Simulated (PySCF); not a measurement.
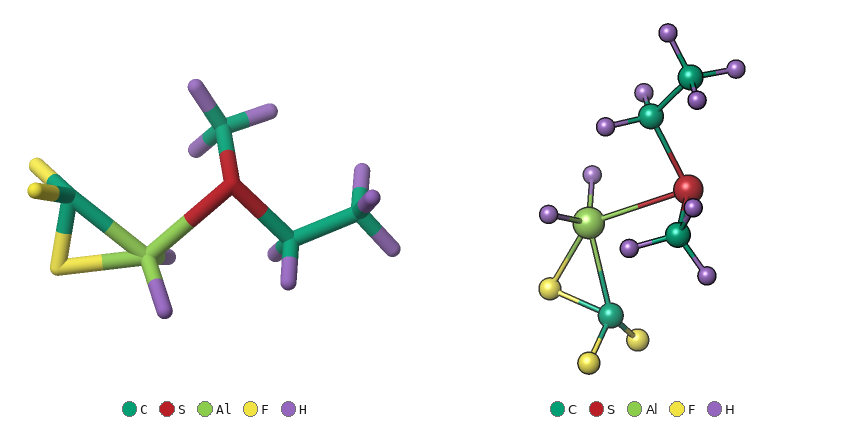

The same structure drawn twice, from different directions.

The computed structure is the end point of a GFN2-xTB optimisation. No frequency run is at hand to confirm it as a minimum.

> Count the atoms of each element.

C4H10AlF3S, 19 atoms: 4 carbon, 10 hydrogen, 1 aluminium, 3 fluorine and 1 sulfur.

> Give the symmetry (Schoenflies symbol).

C1.

The parts below concern this one geometry. Atoms keep their numbers from picture to picture.

### Electronic properties

No frequency run is at hand to confirm it as a minimum. Method: PBE0/pcSseg-1, gas phase (PySCF 2.14.0).

> Give the dipole moment at this level.

5.50 D.

> What is the HOMO energy (Kohn–Sham orbital)?

−7.65 eV.

> Estimate the HOMO–LUMO gap.

7.85 eV.

### NMR shielding

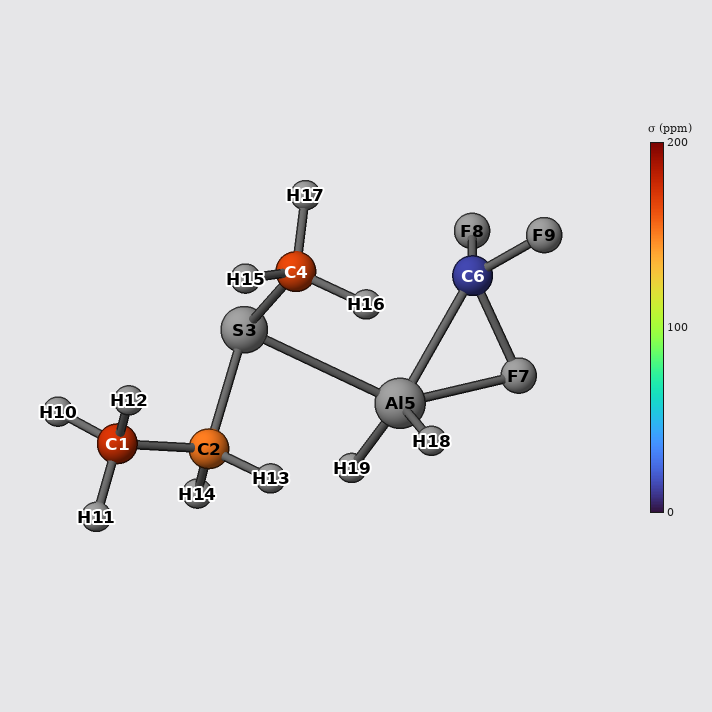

Atoms are coloured by their isotropic NMR shieldings (C only, the others grey). No frequency run is at hand to confirm it as a minimum. Level of theory: GIAO PBE0/pcSseg-1 NMR shielding, non-relativistic, gas phase (PySCF 2.14.0).

Give the isotropic NMR shieldings of the C atoms atom by atom.

| atom | σ (ppm) |
| --- | --- |
| C1 | 172.8 |
| C2 | 150.9 |
| C4 | 165.6 |
| C6 | 14.2 |

### Charges

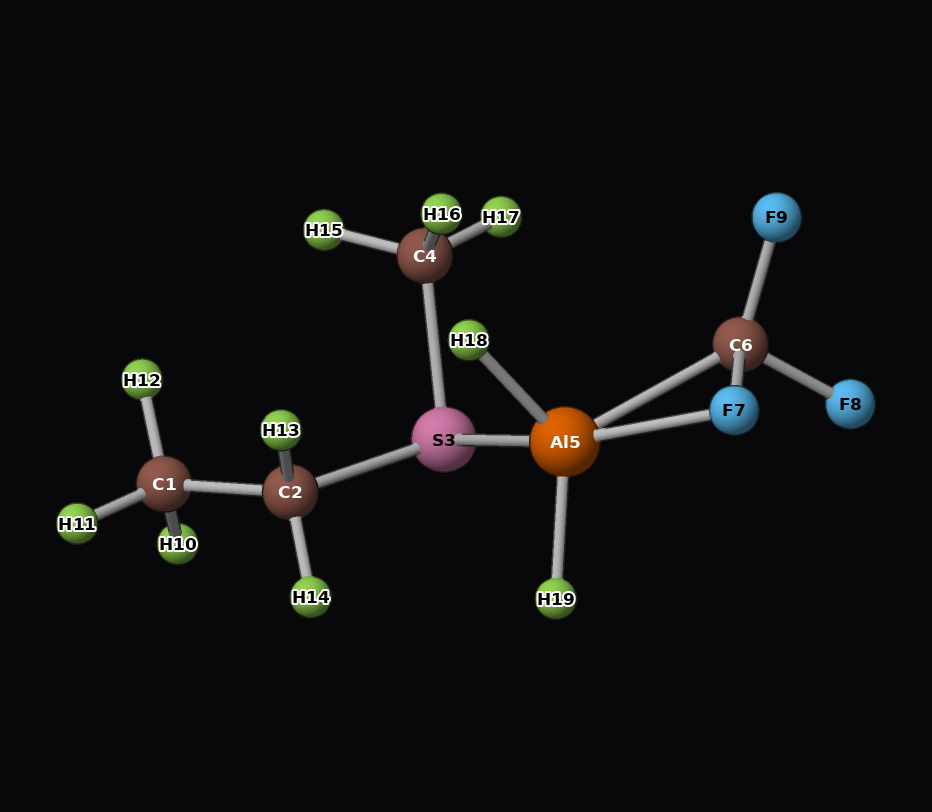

The questions are on ESP-fitted charges. No frequency run is at hand to confirm it as a minimum. Level of theory: PBE0/pcSseg-1, gas phase (PySCF 2.14.0).

Give the ESP-fitted charges atom by atom.

```
atom  value (e)
  C1      −0.35
  C2       0.25
  S3      −0.15
  C4      −0.35
 Al5       0.39
  C6       0.30
  F7      −0.16
  F8      −0.15
  F9      −0.16
 H10       0.10
 H11       0.09
 H12       0.11
 H13       0.02
 H14       0.05
 H15       0.16
 H16       0.11
 H17       0.18
 H18      −0.21
 H19      −0.23
```

The geometry is semi-empirical. Around Al such bond lengths and angles can be off by a tenth of an ångström or more and by several degrees, and values that hang on the shape move with them.

Timing: the PBE0/pcSseg-1 NMR shielding run behind this (19 atoms in its input) took 44 s of wall time on one thread (processor not recorded).
